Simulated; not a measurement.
# Scatterers in a linear Tc chain, part 4 of 6

Which defect blocks the current most, and in which spin?

DFT PBEsol, plane waves, PAW; relaxation of a chain's period (the session's first sound run).

So far, conductance of the junction (G₀): step 5 (transmission, 14 atoms, spin collinear, defect CO placed at …) 1.67. Also absolute moment (μB): step 4 (relaxing the junction, 14 atoms, spin collinear, defect CO …) 10.7; step 5 10.6.

### 7. Relaxing the junction, 13 atoms, spin collinear, defect N set into the chain

This step: DFT PBEsol, plane waves, PAW; relaxation of a junction in a chain, ends held.

System of this step: linear Tc chain, N set into the chain. The cell holds 13 atoms: 12 Tc and 1 N. Cell: a = 7.500 Å, b = 7.500 Å, c = 27.158 Å, α = 90.0°, β = 90.0°, γ = 90.0°. Regions: held atoms, 7 atoms (7 Tc); free atoms, 6 atoms (5 Tc and 1 N). Vacuum lies along a and b. The structure's axis is c.

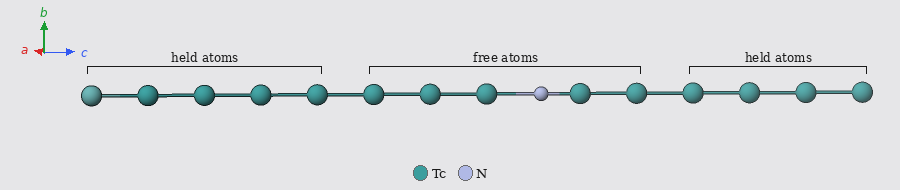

The cell of this step (technetium teal, nitrogen light blue). Some periodic images of atoms are drawn too.

6 atoms at the defect are free to relax, while 7 stay where the perfect chain has them, so that the ends still repeat as a lead.

input.yaml reads:

```yaml
crystal:
  lattice:
    - [7.5, 0.0, 0.0]
    - [0.0, 7.5, 0.0]
    - [0.0, 0.0, 27.1582896594]
  atoms:
    - { symbol: Tc, position: [0.5, 0.5, 0.0] }
    - { symbol: Tc, position: [0.5, 0.5, 0.079013596] }
    - { symbol: Tc, position: [0.5, 0.5, 0.158027193] }
    - { symbol: Tc, position: [0.5, 0.5, 0.237040789] }
    - { symbol: Tc, position: [0.5, 0.5, 0.316054386] }
    - { symbol: Tc, position: [0.5, 0.5, 0.395067982] }
    - { symbol: Tc, position: [0.5, 0.5, 0.474081578] }
    - { symbol: Tc, position: [0.5, 0.5, 0.604932018] }
    - { symbol: Tc, position: [0.5, 0.5, 0.683945614] }
    - { symbol: Tc, position: [0.5, 0.5, 0.762959211] }
    - { symbol: Tc, position: [0.5, 0.5, 0.841972807] }
    - { symbol: Tc, position: [0.5, 0.5, 0.920986404] }
    - { symbol: "N", position: [0.5, 0.5, 0.550338221], spin: 0.3 }
magnetization:
  spin_polarized: true
kpoints:
  mp_grid: { grid: [1, 1, 3] }
scf:
  occupations: { method: fermi_dirac, width: 0.05 }
hamiltonian:
  xc: pbesol
relax:
  constraints: [{ sites: [0, 1, 2, 3, 9, 10, 11] }]
  f_tol: 0.03
  max_steps: 40
```

Launch:

```sh
$ dft run input.yaml --threads 4 --pin off --max-ram 8192MiB --backend cpu --events-out ev --progress --plain --runs-dir out
```

Numbers of over 12 decimals in the logs are rounded to 6 here.

The program printed:

```text
[...]
Crystal: 13 atoms, lattice volume = 1527.654 Å³
Basis set: ecut = 500 eV, 38843 PW (Γ), exchange–correlation on 120×120×400 points (8 copies of the dense FFT grid, shifted against one another)
Bands: 112, of which v1, the nominal top of the filled ones, is band 93 counted from 1 (92 counted from 0)
Symmetry: 8 space group operations
[...]
k-points: 2 of 3 (time reversal used)
[...]
Starting moments: Σ|m| = 0.3 μB on 1 of 13 sites
[...]
SCF iter   1: F=—  HF=-64378.586757 eV  |F-HF|=—  |Δ(HF+E_count)|=         —  Δρ=2.03e-2 (↑2.00e-2 ↓2.03e-2)  dr2=8.48e1  dr2_m=2.26e-2  M=0.181 μB ∫|m|=0.207 μB  β_m=0.30  ethr=3.10e-3  ⟨swp⟩=5.5  Hψ=1746  notcnv=0
[...]
SCF iter  27: F=-64372.097842 eV  HF=-64372.097845 eV  |F-HF|=3.21e-6  |Δ(HF+E_count)|=   2.85e-6  Δρ=1.25e-5 (↑8.40e-6 ↓1.25e-5)  dr2=4.38e-6  dr2_m=1.18e-6  M=-2.874 μB ∫|m|=13.440 μB  ethr=4.37e-9  ⟨swp⟩=2.0  Hψ=1608  notcnv=0
[...]
SCF 1 converged in 27 iterations: F = -64372.097842 eV  dr2 = 4.38e-6
[...]
relax step   1: F+E_penalty+E_count = -64372.09784191 eV  Δ(F+E_penalty+E_count) = +0.000e0 eV  max|allowed force component| = 1.634e1 eV/Å  Δτ_max = 0.0000 Å  (27 SCF iters, dr2 threshold 2.25e-5 eV, accepted)
[...]
SCF iter  12: F=-64373.586241 eV  HF=-64373.586251 eV  |F-HF|=9.18e-6  |Δ(HF+E_count)|=   7.81e-6  Δρ=1.55e-5 (↑1.55e-5 ↓1.42e-5)  dr2=1.15e-5  dr2_m=1.13e-6  M=-2.841 μB ∫|m|=13.307 μB  ethr=2.01e-8  ⟨swp⟩=2.0  Hψ=1394  notcnv=0
SCF 2 converged in 12 iterations: F = -64373.586241 eV  dr2 = 1.15e-5
relax step   2: F+E_penalty+E_count = -64373.58624148 eV  Δ(F+E_penalty+E_count) = -1.488e0 eV  max|allowed force component| = 7.024e0 eV/Å  Δτ_max = 0.1664 Å  (12 SCF iters, dr2 threshold 1.00e-4 eV, accepted)
SCF iter   1: F=—  HF=-64374.584225 eV  |F-HF|=—  |Δ(HF+E_count)|=         —  Δρ=6.55e-3 (↑6.55e-3 ↓6.25e-3)  dr2=7.31e0  dr2_m=2.03e-1  M=-2.300 μB ∫|m|=11.902 μB  β_m=0.30  ethr=3.10e-3  ⟨swp⟩=5.2  Hψ=1114  notcnv=0
[...]
SCF iter  25: F=-64374.207083 eV  HF=-64374.207124 eV  |F-HF|=4.07e-5  |Δ(HF+E_count)|=   3.24e-6  Δρ=1.62e-5 (↑1.32e-5 ↓1.62e-5)  dr2=4.24e-5  dr2_m=4.85e-7  M=-2.548 μB ∫|m|=12.337 μB  ethr=3.18e-8  ⟨swp⟩=2.0  Hψ=1087  notcnv=0
SCF 3 converged in 25 iterations: F = -64374.207083 eV  dr2 = 4.24e-5
[...]
relax step   3: F+E_penalty+E_count = -64374.20708324 eV  Δ(F+E_penalty+E_count) = -6.208e-1 eV  max|allowed force component| = 3.589e0 eV/Å  Δτ_max = 0.1243 Å  (25 SCF iters, dr2 threshold 1.00e-4 eV, accepted)
[...]
relax step   4: F+E_penalty+E_count = -64374.18081322 eV  Δ(F+E_penalty+E_count) = +2.627e-2 eV  max|allowed force component| = 2.571e0 eV/Å  Δτ_max = 0.1898 Å  (10 SCF iters, dr2 threshold 1.00e-4 eV, rejected (line search))
[...]
relax step   5: F+E_penalty+E_count = -64374.46058620 eV  Δ(F+E_penalty+E_count) = -2.535e-1 eV  max|allowed force component| = 3.627e-1 eV/Å  Δτ_max = 0.0661 Å  (29 SCF iters, accepted)
[...]
relax step   6: F+E_penalty+E_count = -64374.47241681 eV  Δ(F+E_penalty+E_count) = -1.183e-2 eV  max|allowed force component| = 1.916e-1 eV/Å  Δτ_max = 0.0457 Å  (14 SCF iters, dr2 threshold 8.22e-6 eV, accepted)
[...]
relax step   7: F+E_penalty+E_count = -64374.47144521 eV  Δ(F+E_penalty+E_count) = +9.716e-4 eV  max|allowed force component| = 1.893e-1 eV/Å  Δτ_max = 0.0320 Å  (13 SCF iters, dr2 threshold 2.29e-6 eV, rejected (line search))
[...]
relax step   8: F+E_penalty+E_count = -64374.47288064 eV  Δ(F+E_penalty+E_count) = -4.638e-4 eV  max|allowed force component| = 1.696e-1 eV/Å  Δτ_max = 0.0160 Å  (16 SCF iters, accepted)
[...]
relax step   9: F+E_penalty+E_count = -64374.47370180 eV  Δ(F+E_penalty+E_count) = -8.212e-4 eV  max|allowed force component| = 3.534e-2 eV/Å  Δτ_max = 0.0066 Å  (7 SCF iters, dr2 threshold 8.02e-6 eV, accepted)
SCF iter   1: F=—  HF=-64374.473582 eV  |F-HF|=—  |Δ(HF+E_count)|=         —  Δρ=5.03e-5 (↑4.06e-5 ↓5.03e-5)  dr2=2.90e-4  dr2_m=9.30e-6  M=-2.491 μB ∫|m|=12.610 μB  β_m=0.65  ethr=5.36e-7  ⟨swp⟩=2.0  Hψ=869  notcnv=0
[...]
SCF iter  13: F=-64374.473736 eV  HF=-64374.473736 eV  |F-HF|=4.96e-9  |Δ(HF+E_count)|=   5.14e-9  Δρ=3.20e-7 (↑3.01e-7 ↓3.20e-7)  dr2=6.24e-9  dr2_m=6.35e-10  M=-2.494 μB ∫|m|=12.612 μB  ethr=1.83e-11  ⟨swp⟩=2.0  Hψ=1262  notcnv=0
SCF 10 converged in 13 iterations: F = -64374.473736 eV  dr2 = 6.24e-9
relax step  10: F+E_penalty+E_count = -64374.47373614 eV  Δ(F+E_penalty+E_count) = -3.434e-5 eV  max|allowed force component| = 4.119e-3 eV/Å  Δτ_max = 0.0014 Å  (13 SCF iters, accepted)
[...]
SCF converged after 13 iterations
Magnetization: -2.4940 μB (91.2530 up, 93.7470 down)
Absolute magnetization: 12.6182 μB (∫|ρ↑−ρ↓|, with the PAW one-centre terms)
[...]
Per-site moments (μB) at R_I (Å): [(-0.271601, 0.885173), (-0.548563, 0.885173), (0.961001, 0.885173), (-0.808329, 0.844857), (0.330538, 0.844857), (-0.041375, 0.818389), (-0.594281, 0.749251), (-0.527836, 0.754575), (-0.204757, 0.815226), (0.854573, 0.885173), (-1.095453, 0.885173), (0.824144, 0.885173), (0.058078, 0.749251)]
Free energy (F): -64374.473736 eV
[...]
Internal energy: -64374.373442 eV  (E = F + TS)
E sigma→0 (E₀):  -64374.423589 eV
Entropy (-TS):   -0.100294 eV (-7.715 meV/atom)
Fermi energy:    -1.503821 eV
[...]
--- Forces (eV/Å), atoms counted from 1 ---
  atom   1  Tc     0.00000000     0.00000000     1.43250724
  atom   2  Tc     0.00000000     0.00000000    -1.63193622
  atom   3  Tc     0.00000000     0.00000000    -0.70265724
  atom   4  Tc     0.00000000     0.00000000     1.10313459
  atom   5  Tc     0.00000000     0.00000000     0.00173876
  atom   6  Tc    -0.00000000     0.00000000     0.00411931
  atom   7  Tc     0.00000000     0.00000000    -0.00148306
  atom   8  Tc    -0.00000000     0.00000000    -0.00286444
  atom   9  Tc     0.00000000     0.00000000     0.00228869
  atom  10  Tc     0.00000000     0.00000000     0.91326035
  atom  11  Tc     0.00000000     0.00000000    -1.24083102
  atom  12  Tc    -0.00000000     0.00000000     0.12028955
  atom  13  N      0.00000000     0.00000000     0.00250291
  max |Σ_I F_I| component: 6.94e-5 eV/Å
--- Relaxed structure (10 steps of the walk, 8 accepted, 0 SCFs on fresh bases) ---
  F+E_penalty+E_count = -64374.47373614 eV   max|allowed force component| = 4.119e-3 eV/Å
  atoms:
    - { symbol: Tc, position: [0.5, 0.5, 0.0] }
    - { symbol: Tc, position: [0.5, 0.5, 0.079013596] }
    - { symbol: Tc, position: [0.5, 0.5, 0.158027193] }
    - { symbol: Tc, position: [0.5, 0.5, 0.237040789] }
    - { symbol: Tc, position: [0.5, 0.5, 0.312456] }
    - { symbol: Tc, position: [0.5, 0.5, 0.398018] }
    - { symbol: Tc, position: [0.5, 0.5, 0.471070] }
    - { symbol: Tc, position: [0.5, 0.5, 0.605306] }
    - { symbol: Tc, position: [0.5, 0.5, 0.678076] }
    - { symbol: Tc, position: [0.5, 0.5, 0.762959] }
    - { symbol: Tc, position: [0.5, 0.5, 0.841972807] }
    - { symbol: Tc, position: [0.5, 0.5, 0.920986404] }
    - { symbol: N, position: [0.5, 0.5, 0.537951] }
```

Wall time 10 min (4 threads of Arm Neoverse V1, shared host); peak memory 3.6 GiB; 31 min of CPU time.

Step by step:

```
step  energy less that of the first step (eV)  largest force component (eV/Å)
   1                                   0.0000                         16.3382
   2                                  -1.4884                          7.0238
   3                                  -2.1092                          3.5889
   4                                  -2.0830                          2.5710
   5                                  -2.3627                          0.3627
   6                                  -2.3746                          0.1916
   7                                  -2.3736                          0.1893
   8                                  -2.3750                          0.1696
   9                                  -2.3759                          0.0353
  10                                  -2.3759                          0.0041
```

Relaxation steps 4, 7 were tried and not accepted.

The run keeps the 8 symmetry operations that it works with, so distortions that break them were not tested.

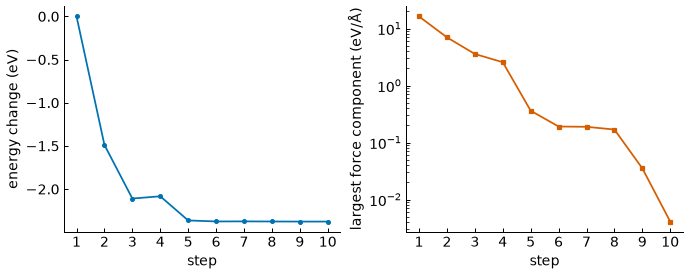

Energy and largest force along the relaxation.

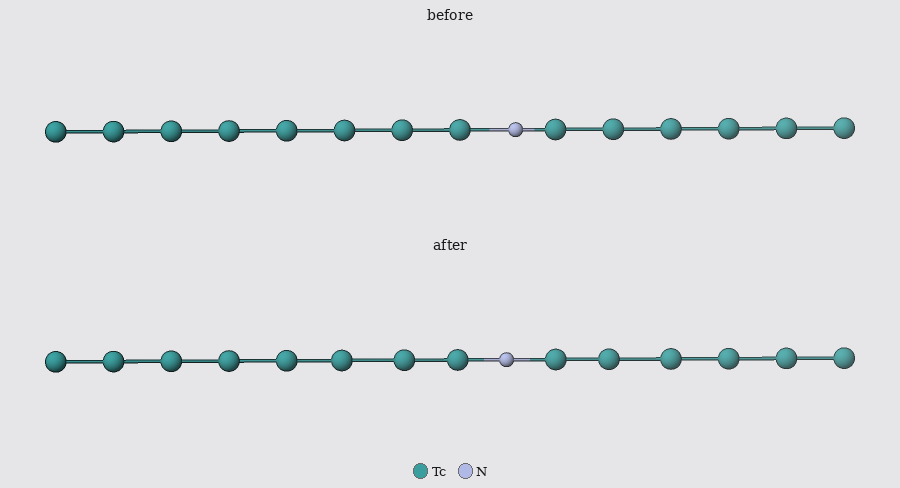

Before and after, at one scale.

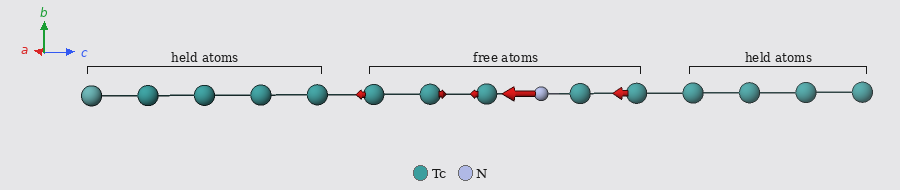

Displacements in the relaxation, exaggerated; the longest in the cell stands for 0.34 Å. Some periodic images of atoms are drawn too.

The atoms that moved most (Å):

```
atom     dx     dy      dz  length
 N13  0.000  0.000  -0.336   0.336
 Tc9  0.000  0.000  -0.159   0.159
 Tc5  0.000  0.000  -0.098   0.098
 Tc7  0.000  0.000  -0.082   0.082
 Tc6  0.000  0.000   0.080   0.080
 Tc8  0.000  0.000   0.010   0.010
```

Numbers from this step:

* energy at zero smearing: -64374.4236 eV
* total moment: -2.494 μB
* absolute moment: 12.62 μB

Site moment by atom:

```
atom  site moment (μB)
 Tc1             -0.27
 Tc2             -0.55
 Tc3              0.96
 Tc4             -0.81
 Tc5              0.33
 Tc6             -0.04
 Tc7             -0.59
 Tc8             -0.53
 Tc9             -0.20
Tc10              0.85
Tc11             -1.10
Tc12              0.82
 N13              0.06
```

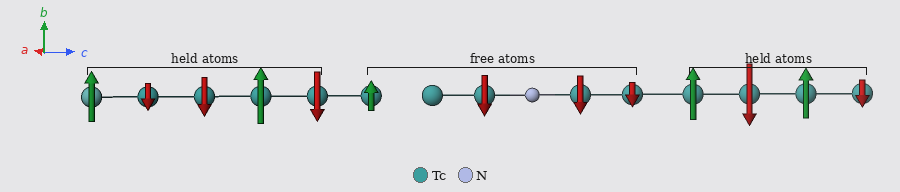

Site moment as arrows, the longest 1.10 μB. Up and down stand for the sign. Arrows give size and sign along the axis of quantisation, drawn up and down the page. Each arrow also spans its atom, so small moments look longer than they are. The two directions have two colours. Some periodic images of atoms are drawn too.

The largest force component on a free atom ends at 0.004 eV/Å, under the limit of 0.03. N ends nearest to Tc at 1.82 Å and Tc at 1.83 Å.

### 8. The open system, 13 atoms, spin collinear, defect N set into the chain

This step: DFT PBEsol, plane waves, PAW; transmission of a junction in a chain.

The transmission is computed for this geometry in the same way.

input.yaml reads:

```yaml
crystal:
  lattice:
    - [7.5, 0.0, 0.0]
    - [0.0, 7.5, 0.0]
    - [0.0, 0.0, 27.1582896594]
  atoms:
    - { symbol: Tc, position: [0.5, 0.5, 0.0] }
    - { symbol: Tc, position: [0.5, 0.5, 0.079013596] }
    - { symbol: Tc, position: [0.5, 0.5, 0.158027193] }
    - { symbol: Tc, position: [0.5, 0.5, 0.237040789] }
    - { symbol: Tc, position: [0.5, 0.5, 0.3124556135], spin: 0.33 }
    - { symbol: Tc, position: [0.5, 0.5, 0.3980175527] }
    - { symbol: Tc, position: [0.5, 0.5, 0.4710698074], spin: -0.59 }
    - { symbol: Tc, position: [0.5, 0.5, 0.6053064849], spin: -0.53 }
    - { symbol: Tc, position: [0.5, 0.5, 0.6780763907], spin: -0.2 }
    - { symbol: Tc, position: [0.5, 0.5, 0.762959211] }
    - { symbol: Tc, position: [0.5, 0.5, 0.841972807] }
    - { symbol: Tc, position: [0.5, 0.5, 0.920986404] }
    - { symbol: "N", position: [0.5, 0.5, 0.537950542], spin: 0.06 }
magnetization:
  spin_polarized: true
kpoints:
  mp_grid: { grid: [1, 1, 5] }
scf:
  occupations: { method: fermi_dirac, width: 0.05 }
hamiltonian:
  xc: pbesol
output:
  transmission:
    e_range: [-2, 2]
    de: 0.035
    kmesh: [1, 1]
    reduced_basis: true
    leads: [[11, 0]]
  dos: { projected: true, e_range: [-4, 3] }
  write_potential: true
  write_density: true
  volumetric_format: npy
```

The program printed:

```text
[...]
Crystal: 13 atoms, lattice volume = 1527.654 Å³
Basis set: ecut = 500 eV, 38843 PW (Γ)
Bands: 113, of which v1, the nominal top of the filled ones, is band 93 counted from 1 (92 counted from 0)
Symmetry: 8 space group operations
[...]
k-points: 3 of 5 (time reversal used)
[...]
Starting moments: Σ|m| = 1.71 μB on 5 of 13 sites
[...]
SCF iter   1: F=—  HF=-64381.387122 eV  |F-HF|=—  |Δ(HF+E_count)|=         —  Δρ=1.99e-2 (↑1.99e-2 ↓1.97e-2)  dr2=9.81e1  dr2_m=1.46e-1  M=-0.925 μB ∫|m|=1.607 μB  β_m=0.30  ethr=3.10e-3  ⟨swp⟩=5.7  Hψ=2601  notcnv=0
[...]
SCF iter  44: F=-64374.461849 eV  HF=-64374.461849 eV  |F-HF|=1.70e-9  |Δ(HF+E_count)|=   1.03e-9  Δρ=1.72e-7 (↑1.45e-7 ↓1.72e-7)  dr2=1.96e-9  dr2_m=1.69e-10  M=-2.672 μB ∫|m|=12.756 μB  ethr=2.55e-12  ⟨swp⟩=5.2  Hψ=2143  notcnv=0
SCF 1 converged in 44 iterations: F = -64374.461849 eV  dr2 = 1.96e-9
[...]
transmission: 74 of 444 steps passed
transmission: 111 of 444 steps passed
[...]
transmission: 444 of 444 steps passed
[...]
SCF converged after 44 iterations
Magnetization: -2.6719 μB (91.1640 up, 93.8360 down)
Absolute magnetization: 12.7618 μB (∫|ρ↑−ρ↓|, with the PAW one-centre terms)
[...]
Per-site moments (μB) at R_I (Å): [(-0.280683, 0.885173), (-0.565250, 0.885173), (0.967018, 0.885173), (-0.821175, 0.844857), (0.321569, 0.844857), (-0.042587, 0.818389), (-0.598705, 0.749251), (-0.527956, 0.754575), (-0.209291, 0.815226), (0.855239, 0.885173), (-1.113528, 0.885173), (0.826467, 0.885173), (0.050888, 0.749251)]
Free energy (F): -64374.461849 eV
[...]
Internal energy: -64374.351212 eV  (E = F + TS)
E sigma→0 (E₀):  -64374.406531 eV
Entropy (-TS):   -0.110637 eV (-8.511 meV/atom)
Fermi energy:    -1.509360 eV
[...]
--- Band table (eV; the first three rows and the last of 6) ---
  k-point 0 ↑: bands = [... 89 lower, -1.9008, -1.8641, -1.4697, -1.4008, -1.4008, -1.2340, -1.2280, -1.1094, ... 16 higher]
  k-point 1 ↑: bands = [... 89 lower, -1.9003, -1.8412, -1.3967, -1.3035, -1.3035, -1.2370, -1.2307, -1.1046, ... 16 higher]
  k-point 2 ↑: bands = [... 89 lower, -1.8995, -1.8118, -1.2661, -1.2413, -1.2349, -1.1277, -1.1277, -1.0972, ... 16 higher]
  k-point 2 ↓: bands = [... 89 lower, -1.8016, -1.6878, -1.6412, -1.6309, -1.2963, -1.2963, -1.2480, -1.2466, ... 16 higher]
--- Transmission ---
  basis      : 593 plane waves across, 37 finite elements along
  points     : 1, standing for a mesh of 1 x 1
[...]
filled         : 178.0 meV over the level at which it is neutral
    channels       : 4.000000e0 up, 2.000000e0 down
[...]
junction   : crystal 0 to crystal 0, 1.62 to 22.34 Å
    transmission   : 3.081311e-1 up, 2.794106e-1 down
[...]
conductance    : 4.0517e13 S/m² at 300 K (4.0621e13 on every other energy)
[...]
resistance     : 2.2007e-2 Ω µm² beyond half of each lead's own
```

Wall time 7.9 min (4 threads); peak memory 4.6 GiB; 28 min of CPU time.

Numbers from this step:

- energy at zero smearing: -64374.4065 eV
- total moment: -2.672 μB
- absolute moment: 12.76 μB
- transmission at the energy nearest the Fermi level, spin up: 0.3081
- transmission at the energy nearest the Fermi level, spin down: 0.2794
- channels at the energy nearest the Fermi level, spin up: 4
- channels at the energy nearest the Fermi level, spin down: 2
- step of the lead's Hamiltonian: 1074 meV
- conductance of the junction: 0.2941 G₀

The transmission by energy, zero at the Fermi level:

```
energy (eV)  spin up  spin down
     -2.000     2.46       2.54
     -1.790     2.73       2.15
     -1.615     2.47       1.72
     -1.405     1.99      0.661
     -1.195    0.664      0.565
     -1.090     1.50      0.566
     -0.985     1.17      0.574
     -0.810     1.18      0.539
     -0.600    0.370      0.985
     -0.390    0.333       1.27
     -0.215    0.343       1.86
     -0.005    0.308      0.279
      0.205    0.165      0.327
      0.345     1.78      0.895
      0.415     1.23       1.42
      0.590     1.06       1.49
      0.800     1.17       1.41
      1.010     1.12       1.47
      1.115     1.96       1.84
      1.185     1.52       1.88
      1.395     1.74       1.92
      1.605     1.98       1.85
      1.745     2.05       1.65
      1.815     1.85       1.79
```

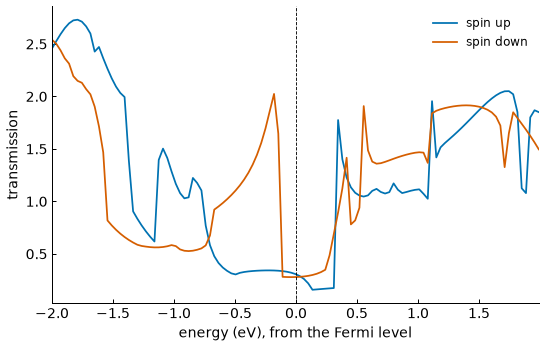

Transmission against energy.

The open channels of the lead by energy, zero at the Fermi level:

```
energy (eV)  spin up  spin down
     -2.000        3          3
     -1.510        6          2
     -0.985        4          3
     -0.495        6          6
     -0.005        4          2
      0.485        6          5
      1.010        3          3
      1.500        4          4
```

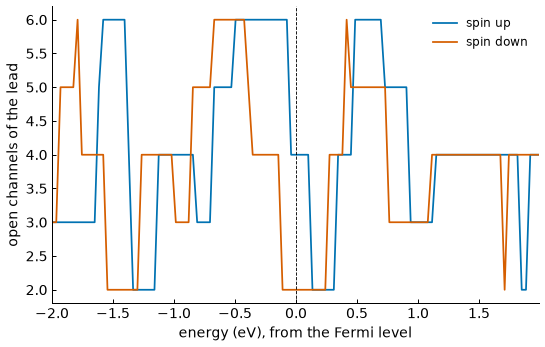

Open channels of the lead against energy.

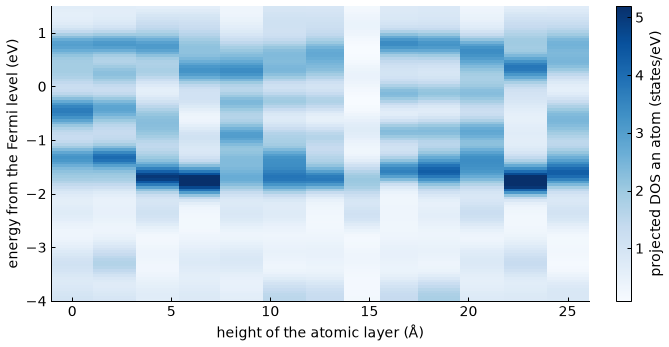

Projected DOS an atom over height of the atomic layer and energy from the Fermi level. Layers: Tc Tc Tc Tc Tc Tc Tc N Tc Tc Tc Tc Tc (hydrogen named only where alone); broadened by a Gaussian of 0.15 eV, since few k-points sample the long cell.

Site moment by atom:

```
atom  site moment (μB)
 Tc1             -0.28
 Tc2             -0.57
 Tc3              0.97
 Tc4             -0.82
 Tc5              0.32
 Tc6             -0.04
 Tc7             -0.60
 Tc8             -0.53
 Tc9             -0.21
Tc10              0.86
Tc11             -1.11
Tc12              0.83
 N13              0.05
```

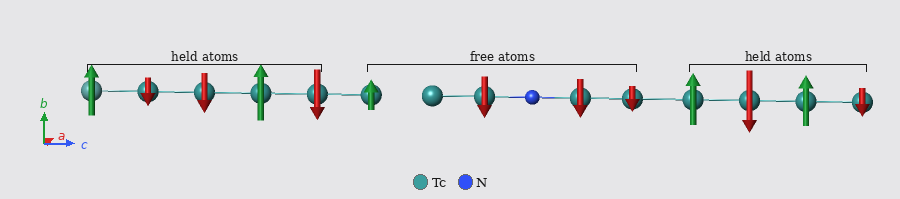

Site moment as arrows, the longest 1.11 μB. Up and down stand for the sign. Arrows give size and sign along the axis of quantisation, drawn up and down the page. Each arrow also spans its atom, so small moments look longer than they are. The two directions have two colours. Some periodic images of atoms are drawn too.

The conductance is 0.294 G₀, with 4 spin-up and 2 spin-down channels open in the lead. The lead's Hamiltonian steps by 1073.6 meV, which the program calls too much for a lead. The largest term of the program's error estimate is 344 %.

(Part 4 of 6 ends here.)

[Logs are printed without paths, hosts, clocks, repeated set-up lines and the standing remarks that a program may print on its own settings, such as how far it seeks lower states.]

[Hosts, paths, dates, database ids (printed as entryN), source tags and the programs' standing remarks are cut or masked in the printed files.]
